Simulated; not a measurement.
**6-layer blue phosphorene (AA') in a perpendicular field**

Wanted: the out-of-plane response of the 6-layer blue phosphorene (AA'). A positive field points along +c.

Program: an electronic-structure code. Level of theory: plane-wave DFT, PBE-D3(BJ), built-in PAW. Results are calculated unless marked as measured.

### 1. Set-up

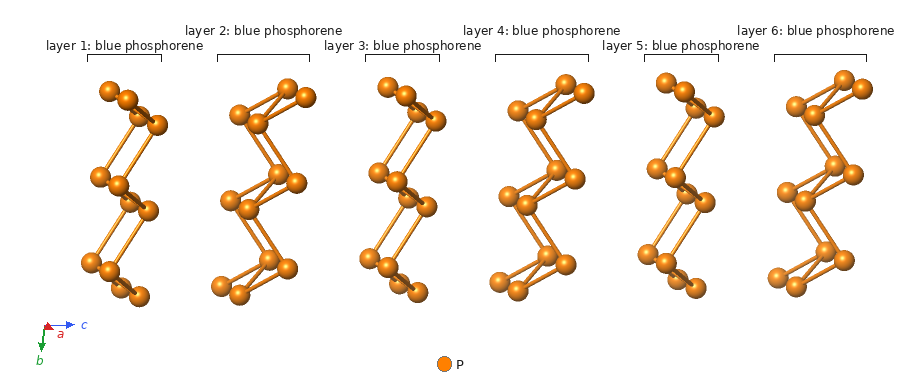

The cell as given, from the side, with the c axis across the page (phosphorus orange). 2×3×1 cells are drawn.

The cell holds 12 atoms: 12 P. Cell: a = 3.280 Å, b = 3.280 Å, c = 77.840 Å, α = 90.0°, β = 90.0°, γ = 120.0°. Regions: layer 1: blue phosphorene, 2 atoms (2 P); layer 2: blue phosphorene, 2 atoms (2 P); layer 3: blue phosphorene, 2 atoms (2 P); layer 4: blue phosphorene, 2 atoms (2 P); layer 5: blue phosphorene, 2 atoms (2 P); layer 6: blue phosphorene, 2 atoms (2 P). Vacuum lies along c.

### 2. Relaxation

The starting cell is a guess, so the in-plane lattice and the atoms are relaxed first, with the slab cut off from its images along the normal.

Contents of input.yaml:

```yaml
crystal:
  lattice:
    - [3.28, 0.0, 0.0]
    - [-1.64, 2.8405633244, 0.0]
    - [0.0, 0.0, 77.8399999985]
  atoms:
    - { symbol: P, position: [0.6666666667, 0.3333333333, 0.3494347379] }
    - { symbol: P, position: [0.3333333333, 0.6666666667, 0.365364851] }
    - { symbol: P, position: [0.3333333333, 0.6666666667, 0.4064748201] }
    - { symbol: P, position: [0.6666666667, 0.3333333333, 0.4224049332] }
    - { symbol: P, position: [0.6666666667, 0.3333333333, 0.4635149024] }
    - { symbol: P, position: [0.3333333333, 0.6666666667, 0.4794450154] }
    - { symbol: P, position: [0.3333333333, 0.6666666667, 0.5205549846] }
    - { symbol: P, position: [0.6666666667, 0.3333333333, 0.5364850976] }
    - { symbol: P, position: [0.6666666667, 0.3333333333, 0.5775950668] }
    - { symbol: P, position: [0.3333333333, 0.6666666667, 0.5935251799] }
    - { symbol: P, position: [0.3333333333, 0.6666666667, 0.634635149] }
    - { symbol: P, position: [0.6666666667, 0.3333333333, 0.6505652621] }
  periodic: [true, true, false]
kpoints:
  mp_grid: { grid: [12, 12, 1] }
hamiltonian:
  xc: pbe
  dispersion: d3bj
scf:
  occupations: { method: fermi_dirac, width: 0.05 }
  convergence: { dr2_threshold: 1.0e-09 }
relax:
  f_tol: 0.004
  max_steps: 90
  cell: {}
output:
  write_potential: true
  write_density: true
  volumetric_format: npy
```

The run is started by

```sh
dft run input.yaml --threads 4 --pin off --max-ram 8192MiB --backend cpu --events-out ev --progress --plain --runs-dir out
```

Numbers of over 12 decimals in the logs are rounded to 6 here.

Output:

```text
Warning: relax.cell: scf.convergence.dr2_threshold = 1e-9 eV is looser than the 1.0731210364e-10 eV advised for a relaxation that steers and ends on the stress (1e-10 eV for each atom of the cell: 12, times the square of relax.cell.stress_2d_tol = 0.05 N/m over 33.4 Å (the atoms' height at the walk's start and 5 Å past either face), 1.495e-2 GPa, over a crystal's default 0.05). What an SCF threshold leaves in a stress goes as its square root, and in the free energy as the threshold itself, and one threshold admits the most on a small cell: [figures from the program's tests cut] Set scf.convergence.dr2_threshold to 1.0731210364e-10 eV or tighter. [rest of the remark cut]
Engine: dft, aarch64-unknown-linux-gnu
Pseudopotentials: kind: paw
Pseudopotential: P, paw, valence charge 5, recommended cutoff 420 eV (normal), P.paw
Functional definition: PBE
  parameter kappa = 0.804
  parameter beta = 0.066725
  exchange = pbe_x(kappa = kappa, mu = beta*pi^2/3)
  correlation = pbe_c(beta = beta)
Crystal: 12 atoms, lattice volume = 725.239 Å³
Basis set: ecut = 420 eV, 14421 PW (Γ), exchange–correlation on 48×48×1080 points (8 copies of the dense FFT grid, shifted against one another)
Bands: 42, of which v1, the nominal top of the filled ones, is band 30 counted from 1 (29 counted from 0)
Symmetry: 12 space group operations
Space group: P-6m2 (ITA 187), of the structure as read, at distance tolerance 9.0e-5 Å
k-points: 19 of 144 (time reversal used)
Non-local potential: P, projectors of the file, l = 0: 2, l = 1: 2, l = 2: 2
PAW form: soft (Blöchl's): semilocal exchange-correlation on the pseudo side does not see the compensation charge
PAW one-centre angular grid: P, 110 points (default); XC on 64 Gauss nodes
Initial density: superposition of atomic densities (neutral atoms: chi_scale 0, normalization atom), corrected by the library's trained network
Initial wavefunctions: pseudopotential atomic-orbital guess
Functional: x = pbe(κ = 0.804, μ = 0.219515), c = pbe(β = 0.066725)
SCF iter   1: F=—  HF=-9070.483465 eV  |F-HF|=—  |Δ(HF+E_count)|=         —  Δρ=1.49e-3  dr2=1.41e-1  ethr=1.77e-3  ⟨swp⟩=12.8  Hψ=6350  notcnv=0  defer=5
preconditioner: auto → LDOS  [metal: Δε(μ)=0.083 eV  Ē_g=8.737 eV  σ=0.050 eV  W_gap=0.39  n_scr=44 (ndim 8)  ℏωp=10.7 eV  f_vac=0.645  D(μ)=2.92/eV (n_scr^D=20)  β→1.0]
SCF iter   2: F=—  HF=-9070.482452 eV  |F-HF|=—  |Δ(HF+E_count)|=   1.01e-3  Δρ=8.76e-4  dr2=3.98e-2  ethr=2.35e-4  ⟨swp⟩=3.7  Hψ=1542  notcnv=0  defer=45
SCF iter   3: F=—  HF=-9070.479822 eV  |F-HF|=—  |Δ(HF+E_count)|=   2.63e-3  Δρ=5.54e-4  dr2=2.08e-2  ethr=6.63e-5  ⟨swp⟩=2.8  Hψ=1332  notcnv=0  defer=45
SCF iter   4: F=—  HF=-9070.477844 eV  |F-HF|=—  |Δ(HF+E_count)|=   1.98e-3  Δρ=2.12e-4  dr2=3.65e-3  ethr=3.46e-5  ⟨swp⟩=2.3  Hψ=1064  notcnv=0  defer=45
SCF iter   5: F=—  HF=-9070.477592 eV  |F-HF|=—  |Δ(HF+E_count)|=   2.52e-4  Δρ=3.75e-5  dr2=1.20e-4  ethr=6.08e-6  ⟨swp⟩=2.5  Hψ=1159  notcnv=0  defer=45
SCF iter   6: F=—  HF=-9070.477603 eV  |F-HF|=—  |Δ(HF+E_count)|=   1.05e-5  Δρ=9.34e-6  dr2=6.34e-6  ethr=1.99e-7  ⟨swp⟩=2.8  Hψ=1475  notcnv=0  defer=45
SCF iter   7: F=—  HF=-9070.477597 eV  |F-HF|=—  |Δ(HF+E_count)|=   5.47e-6  Δρ=5.19e-6  dr2=1.07e-6  ethr=1.06e-8  ⟨swp⟩=3.2  Hψ=1699  notcnv=0  defer=45
SCF iter   8: F=—  HF=-9070.477606 eV  |F-HF|=—  |Δ(HF+E_count)|=   8.37e-6  Δρ=2.27e-6  dr2=1.83e-7  ethr=1.78e-9  ⟨swp⟩=2.6  Hψ=1381  notcnv=0  defer=44
SCF iter   9: F=—  HF=-9070.477606 eV  |F-HF|=—  |Δ(HF+E_count)|=   3.00e-9  Δρ=1.10e-6  dr2=1.95e-8  ethr=3.05e-10  ⟨swp⟩=3.2  Hψ=1599  notcnv=0  defer=44
SCF iter  10: F=—  HF=-9070.477606 eV  |F-HF|=—  |Δ(HF+E_count)|=   3.13e-9  Δρ=3.02e-7  dr2=2.37e-9  ethr=3.25e-11  ⟨swp⟩=2.8  Hψ=1475  notcnv=0  defer=44
SCF iter  11: F=-9070.477606 eV  HF=-9070.477606 eV  |F-HF|=5.26e-10  |Δ(HF+E_count)|=  7.24e-10  Δρ=5.07e-8  dr2=6.07e-11  ethr=1.67e-12  ⟨swp⟩=11.5  Hψ=6519  notcnv=0
SCF 1 converged in 11 iterations: F = -9070.477606 eV  dr2 = 6.07e-11
  greatest PAW one-centre occupation: 0.822 electrons in one spin orbital (limit 2), on the P atom at site 2 (counted from 0), in its partial waves of l = 0
relax step   1: F+E_penalty+E_count = -9070.47760578 eV  Δ(F+E_penalty+E_count) = +0.000e0 eV  max|allowed force component| = 4.265e-1 eV/Å  Δτ_max = 0.0000 Å  P = -2.949 N/m  Ω = 725.239 Å³  fix = [c, alpha, beta]  reactions: c +0.000 N/m  (11 SCF iters, accepted)
Crystal: 12 atoms, lattice volume = 725.541 Å³
Basis set: ecut = 420 eV, 14469 PW (Γ), exchange–correlation on 48×48×1080 points (8 copies of the dense FFT grid, shifted against one another)
Initial density: handed on by an earlier stage of this run
Initial wavefunctions: those handed on with the density
iter 1 solved again at ethr=1.95e-4 eV; its pass at ethr=3.10e-3 eV (dr2=1.17e-1 eV) is discarded
SCF iter   1: F=—  HF=-9070.598369 eV  |F-HF|=—  |Δ(HF+E_count)|=         —  Δρ=5.37e-3  dr2=1.18e-1  ethr=1.95e-4  ⟨swp⟩=3.3  Hψ=6785  notcnv=0  defer=1
preconditioner: auto → LDOS  [insulator: Δε(μ)=0.201 eV  Ē_g=8.789 eV  σ=0.050 eV  W_gap=0.51  n_scr=44 (ndim 8)  ℏωp=10.7 eV  f_vac=0.638  D(μ)=3.19/eV (n_scr^D=22)  ε∞_Penn≈2.5  β→1.0]
SCF iter   2: F=—  HF=-9070.605205 eV  |F-HF|=—  |Δ(HF+E_count)|=   6.84e-3  Δρ=1.28e-3  dr2=7.23e-2  ethr=1.95e-4  ⟨swp⟩=3.1  Hψ=1662  notcnv=0  defer=2
SCF iter   3: F=—  HF=-9070.607323 eV  |F-HF|=—  |Δ(HF+E_count)|=   2.12e-3  Δρ=1.34e-3  dr2=1.01e-1  ethr=1.21e-4  ⟨swp⟩=4.1  Hψ=2022  notcnv=0
SCF iter   4: F=—  HF=-9070.595062 eV  |F-HF|=—  |Δ(HF+E_count)|=   1.23e-2  Δρ=4.19e-4  dr2=8.82e-3  ethr=1.21e-4  ⟨swp⟩=2.2  Hψ=1200  notcnv=0  defer=2
SCF iter   5: F=—  HF=-9070.594329 eV  |F-HF|=—  |Δ(HF+E_count)|=   7.33e-4  Δρ=3.90e-5  dr2=6.97e-5  ethr=1.47e-5  ⟨swp⟩=2.5  Hψ=1166  notcnv=0  defer=2
SCF iter   6: F=—  HF=-9070.594364 eV  |F-HF|=—  |Δ(HF+E_count)|=   3.50e-5  Δρ=1.78e-5  dr2=2.45e-5  ethr=1.16e-7  ⟨swp⟩=3.1  Hψ=1840  notcnv=0  defer=2
SCF iter   7: F=—  HF=-9070.594364 eV  |F-HF|=—  |Δ(HF+E_count)|=   1.94e-7  Δρ=5.80e-6  dr2=2.10e-6  ethr=4.08e-8  ⟨swp⟩=2.4  Hψ=1083  notcnv=0  defer=2
SCF iter   8: F=—  HF=-9070.594370 eV  |F-HF|=—  |Δ(HF+E_count)|=   6.12e-6  Δρ=2.36e-6  dr2=1.01e-7  ethr=3.50e-9  ⟨swp⟩=2.8  Hψ=1437  notcnv=0  defer=2
SCF iter   9: F=—  HF=-9070.594370 eV  |F-HF|=—  |Δ(HF+E_count)|=   1.19e-9  Δρ=1.13e-6  dr2=6.29e-8  ethr=1.68e-10  ⟨swp⟩=3.1  Hψ=1787  notcnv=0  defer=2
SCF iter  10: F=—  HF=-9070.594370 eV  |F-HF|=—  |Δ(HF+E_count)|=   7.28e-9  Δρ=4.16e-7  dr2=1.00e-8  ethr=1.05e-10  ⟨swp⟩=2.3  Hψ=1096  notcnv=0  defer=2
[...]
relax step  11: F+E_penalty+E_count = -9071.03882284 eV  Δ(F+E_penalty+E_count) = -9.048e-4 eV  max|allowed force component| = 3.222e-2 eV/Å  Δτ_max = 0.1210 Å  P = +0.145 N/m  Ω = 710.464 Å³  energy of the carried Pulay correction = +6.500e-4 eV  fix = [c, alpha, beta]  reactions: c +0.000 N/m  (10 SCF iters, accepted)
relax step  12: F+E_penalty+E_count = -9071.03897674 eV  Δ(F+E_penalty+E_count) = -1.539e-4 eV  max|allowed force component| = 9.377e-3 eV/Å  Δτ_max = 0.0592 Å  P = -0.036 N/m  Ω = 711.119 Å³  energy of the carried Pulay correction = +6.209e-4 eV  fix = [c, alpha, beta]  reactions: c +0.000 N/m  (10 SCF iters, accepted)
relax step  13: F+E_penalty+E_count = -9071.03942334 eV  Δ(F+E_penalty+E_count) = -4.466e-4 eV  max|allowed force component| = 6.451e-3 eV/Å  Δτ_max = 0.0433 Å  P = -0.069 N/m  Ω = 711.242 Å³  energy of the carried Pulay correction = +6.154e-4 eV  fix = [c, alpha, beta]  reactions: c +0.000 N/m  (10 SCF iters, accepted)
relax step  14: F+E_penalty+E_count = -9071.03946450 eV  Δ(F+E_penalty+E_count) = -4.115e-5 eV  max|allowed force component| = 4.240e-3 eV/Å  Δτ_max = 0.0111 Å  P = +0.016 N/m  Ω = 710.934 Å³  energy of the carried Pulay correction = +6.291e-4 eV  fix = [c, alpha, beta]  reactions: c +0.000 N/m  (8 SCF iters, accepted)
relax step  15: F+E_penalty+E_count = -9071.03946734 eV  Δ(F+E_penalty+E_count) = -2.842e-6 eV  max|allowed force component| = 5.098e-4 eV/Å  Δτ_max = 0.0043 Å  P = -0.001 N/m  Ω = 711.000 Å³  energy of the carried Pulay correction = +6.261e-4 eV  fix = [c, alpha, beta]  reactions: c +0.000 N/m  (8 SCF iters, accepted)
Initial wavefunctions: pseudopotential atomic-orbital guess (no wavefunctions were taken with the density)
iter 1 solved again at ethr=1.75e-7 eV; its pass at ethr=3.10e-3 eV (dr2=1.05e-4 eV) is discarded
SCF iter   1: F=—  HF=-9071.038963 eV  |F-HF|=—  |Δ(HF+E_count)|=         —  Δρ=8.05e-6  dr2=4.37e-8  ethr=1.75e-7  ⟨swp⟩=6.1  Hψ=10148  notcnv=0
eigensolver tolerance schedule: the retry pair's looser diagonalisation over-reported the residual by 2407.37 of it (diagonalisation noise at 0.16 of the residual, at the tolerance the schedule requests for it); recorded, not acted on — ethr = c·dr2/N_el stays at c = 1.0e-1
SCF iter   2: F=—  HF=-9071.038964 eV  |F-HF|=—  |Δ(HF+E_count)|=   7.71e-7  Δρ=4.13e-6  dr2=1.11e-8  ethr=7.28e-11  ⟨swp⟩=4.9  Hψ=2670  notcnv=0
SCF iter   3: F=—  HF=-9071.038964 eV  |F-HF|=—  |Δ(HF+E_count)|=   1.28e-7  Δρ=5.72e-7  dr2=7.25e-9  ethr=1.86e-11  ⟨swp⟩=2.7  Hψ=1574  notcnv=0
SCF iter   4: F=-9071.038964 eV  HF=-9071.038964 eV  |F-HF|=6.55e-11  |Δ(HF+E_count)|=  2.11e-10  Δρ=1.84e-7  dr2=6.61e-10  ethr=1.67e-12  ⟨swp⟩=13.0  Hψ=7311  notcnv=0
SCF 16 converged in 4 iterations: F = -9071.038964 eV  dr2 = 6.61e-10
relax step  16: F+E_penalty+E_count = -9071.03896375 eV  Δ(F+E_penalty+E_count) = +5.036e-4 eV  max|allowed force component| = 4.603e-4 eV/Å  Δτ_max = 0.0000 Å  P = -0.019 N/m  Ω = 711.000 Å³  fix = [c, alpha, beta]  reactions: c +0.000 N/m  stress off target by 1.94e-2 N/m on what of the cell is left free  SCF on the basis re-selected at this cell (its energy is not comparable with the rows above)  (4 SCF iters)
basis re-selected at this cell: Δ(F+E_penalty+E_count) = +5.036e-4 eV, ΔP = -0.019 N/m vs the last step (what re-selecting the basis moved, of the pressure what is left beyond the Pulay correction that the steps carried, after the strain that the cell walked since its last selection, with what the two solves' SCF thresholds leave and, on support functions, any second-order correction that the steps lacked; it is no m [...]
WARN: The output density's exchange-correlation potential varies sharply where the density is thin. Do not read a vacuum level from v_tot or v_xc, or from such a field of the output density. On a cell that repeats whose density bears no net charge and no dipole along the vacuum's axis use v_es (v_loc + v_h of the components); under efield.dipole_correction with no amplitude use v_es + v_field, which holds any externa [...]
SCF converged after 4 iterations
Free energy (F): -9071.038964 eV
Harris-Foulkes:  -9071.038964 eV  (|F-HF|=6.55e-11)
Internal energy: -9071.038958 eV  (E = F + TS)
E sigma→0 (E₀):  -9071.038961 eV
Entropy (-TS):   -0.000006 eV (-0.000 meV/atom)
Fermi energy:    -4.998356 eV
--- Per-component energies (eV) ---
  E_band       = -685.168796
  E_kinetic    = 837.128020
  E_local      = -331743.310879  (includes V_loc(G=0)·N_el)
  E_nonlocal   = 408.505699
  E_hartree    = 165312.906125
  E_xc         = -733.233280
  E_vxc        = -722.732309  (∫ρ·V_xc dr)
  E_paw        = -6832.198829  (= ΣΔE_a)
  E_vpaw       = -90.566063  (= ΣTr[D̂ρ^β])
  E_aug_tail   = 0.000039  (compensation charges beyond the density's cutoff)
  E_ewald      = 163682.449721
  E_disp       = -3.285573  (pairwise vdW)
  E_smearing   = -0.000006  (= −TS)
  E_closure    = -0.000000  (closes the sum)
  Σ components = -9071.038964   (vs F -9071.038964, Δ=0.00e0)
--- Forces (eV/Å), atoms counted from 1 ---
  atom   1  P      0.00000000     0.00000000     0.00017200
  atom   2  P     -0.00000000    -0.00000000    -0.00018735
  atom   3  P     -0.00000000    -0.00000000     0.00032186
  atom   4  P      0.00000000     0.00000000    -0.00023847
  atom   5  P      0.00000000     0.00000000     0.00042685
  atom   6  P      0.00000000    -0.00000000    -0.00046031
  atom   7  P      0.00000000    -0.00000000     0.00046031
  atom   8  P      0.00000000     0.00000000    -0.00042685
  atom   9  P      0.00000000     0.00000000     0.00023847
  atom  10  P     -0.00000000    -0.00000000    -0.00032186
  atom  11  P     -0.00000000    -0.00000000     0.00018735
  atom  12  P      0.00000000     0.00000000    -0.00017200
  max |Σ_I F_I| component: 7.40e-17 eV/Å
--- 2D stress c σ (N/m, compression-positive) ---
       -0.019443      -0.000000       0.000000
       -0.000000      -0.019443       0.000000
        0.000000       0.000000       0.000000
  P = ½ c Tr σ = -0.0194 N/m
--- Band table (eV; the first three rows and the last of 19) ---
  k-point 0: bands = [... 26 lower, -6.1859, -6.1859, -6.0506, -5.7297, -2.2010, -2.2010, -2.1895, -2.1895, ... 8 higher]
  k-point 1: bands = [... 26 lower, -6.4448, -6.3886, -5.9905, -5.6815, -2.5199, -2.5033, -2.4821, -2.4610, ... 8 higher]
  k-point 2: bands = [... 26 lower, -6.6072, -6.2257, -5.8588, -5.5819, -3.2462, -3.2202, -3.1853, -3.1476, ... 8 higher]
  k-point 18: bands = [... 26 lower, -7.7238, -7.7025, -7.6839, -7.6765, -4.3744, -4.2902, -4.1698, -4.0342, ... 8 higher]
  the weakly bound empty levels are not read free of the cell's end (no_gap_told)
--- Relaxed structure (15 steps of the walk, 15 accepted, 1 SCFs on fresh bases) ---
  F+E_penalty+E_count = -9071.03896375 eV   max|allowed force component| = 4.603e-4 eV/Å   (the final SCF, on the basis selected at the relaxed cell)
  cell:  # Å, volume = 711.0004 Å³
    - [3.247642, 0, 0.0]
    - [-1.623821, 2.812541, 0.0]
    - [0.0, 0.0, 77.8399999985]
  atoms:
    - { symbol: P, position: [0.666667, 0.333333, 0.326570] }
    - { symbol: P, position: [0.333333, 0.666667, 0.342589] }
    - { symbol: P, position: [0.333333, 0.666667, 0.392826] }
    - { symbol: P, position: [0.666667, 0.333333, 0.408843] }
    - { symbol: P, position: [0.666667, 0.333333, 0.458942] }
    - { symbol: P, position: [0.333333, 0.666667, 0.474959] }
    - { symbol: P, position: [0.333333, 0.666667, 0.525041] }
    - { symbol: P, position: [0.666667, 0.333333, 0.541058] }
    - { symbol: P, position: [0.666667, 0.333333, 0.591157] }
    - { symbol: P, position: [0.333333, 0.666667, 0.607174] }
    - { symbol: P, position: [0.333333, 0.666667, 0.657411] }
    - { symbol: P, position: [0.666667, 0.333333, 0.673430] }
```

Run time: 4.8 min. Hardware: 4 threads of Arm Neoverse V1, shared host; peak memory 1.3 GiB.

Relaxation path:

```
step  energy less that of the first step (eV)  largest force component (eV/Å)  volume (Å³)
   1                                   0.0000                          0.4265       725.24
   2                                  -0.1168                          0.1603       725.54
   3                                  -0.2128                          0.1368       722.06
   4                                  -0.3154                          0.1090       717.68
   5                                  -0.4090                          0.1728       712.83
   6                                  -0.4696                          0.1914       709.06
   7                                  -0.5095                          0.1500       706.64
   8                                  -0.5259                          0.2071       716.64
   9                                  -0.5507                          0.0243       710.76
  10                                  -0.5603                          0.0256       710.94
  11                                  -0.5612                          0.0322       710.46
  12                                  -0.5614                          0.0094       711.12
  13                                  -0.5618                          0.0065       711.24
  14                                  -0.5619                          0.0042       710.93
  15                                  -0.5619                          0.0005       711.00
 16*                                  -0.5614                          0.0005       711.00
```

Relaxation steps marked * repeat the geometry before them on a plane-wave basis chosen anew for their cell, so energy and pressure can jump there.

The run keeps the 12 symmetry operations that it works with, so distortions that break them were not tested.

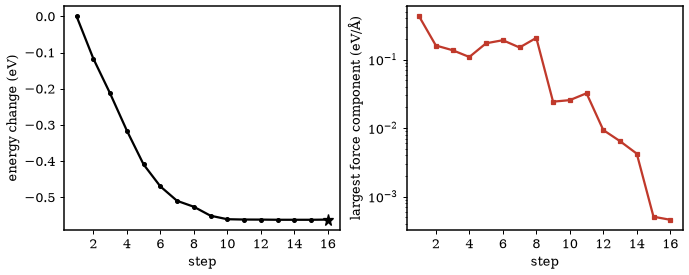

Energy and largest force along the relaxation. Stars mark steps on a basis chosen anew.

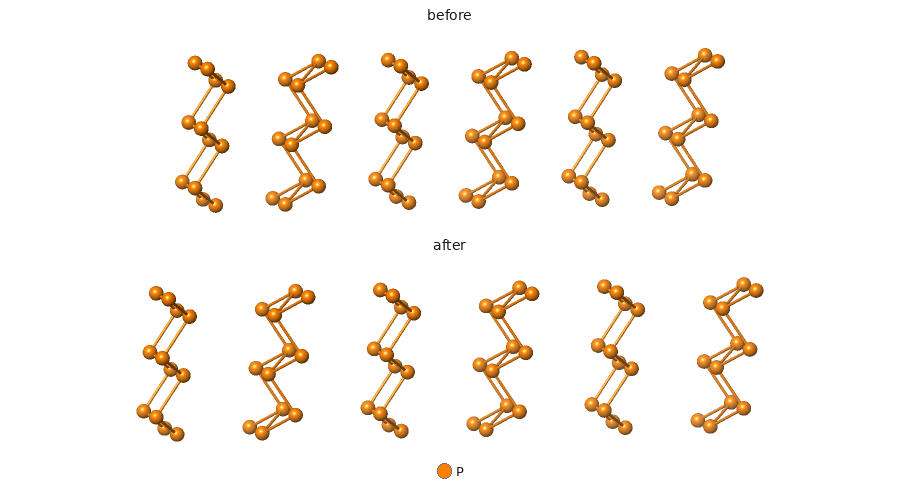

The structure before and after the relaxation, drawn at the same scale.

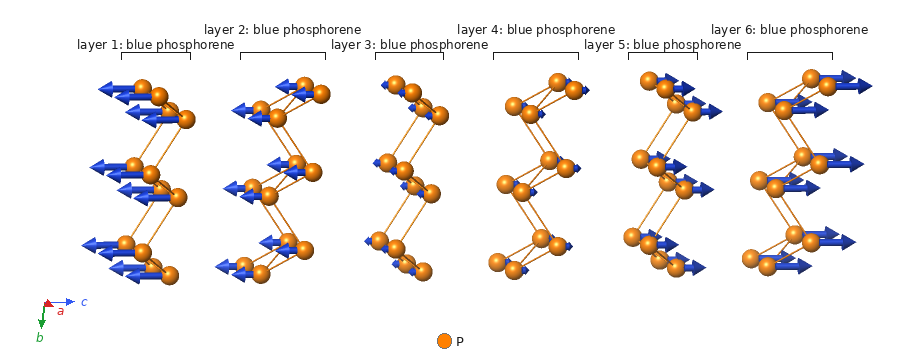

Displacements in the relaxation, scaled, measured against the changing cell; the longest in the cell stands for 1.78 Å. 2×3×1 cells are drawn.

```
cell as run  before  after  change
      a (Å)   3.280  3.248  -1.0 %
      b (Å)   3.280  3.248  -1.0 %
```

The atoms that moved most (Å, along periodic axes as changes of fractional coordinates times the final cell, across vacuum about the mean position):

```
atom     dx     dy      dz  length
 P12  0.000  0.000   1.780   1.780
  P1  0.000  0.000  -1.780   1.780
 P11  0.000  0.000   1.773   1.773
  P2  0.000  0.000  -1.773   1.773
  P3  0.000  0.000  -1.062   1.062
 P10  0.000  0.000   1.062   1.062
  P4  0.000  0.000  -1.056   1.056
  P9  0.000  0.000   1.056   1.056
```

The lattice constant a goes from 3.280 to 3.248 Å.

(Part 1 of 2 ends here.)

[Logs are printed without paths, hosts, clocks, repeated set-up lines and the standing remarks that a program may print on its own settings, such as how far it seeks lower states.]

[Hosts, paths, dates, database ids (printed as entryN), source tags and the programs' standing remarks are cut or masked in the printed files.]

[Maps of the electrostatic potential energy from the program leave out the sawtooth potential of an applied field or a dipole correction, so their vacuum need not be flat; planar profiles and work functions include it.]
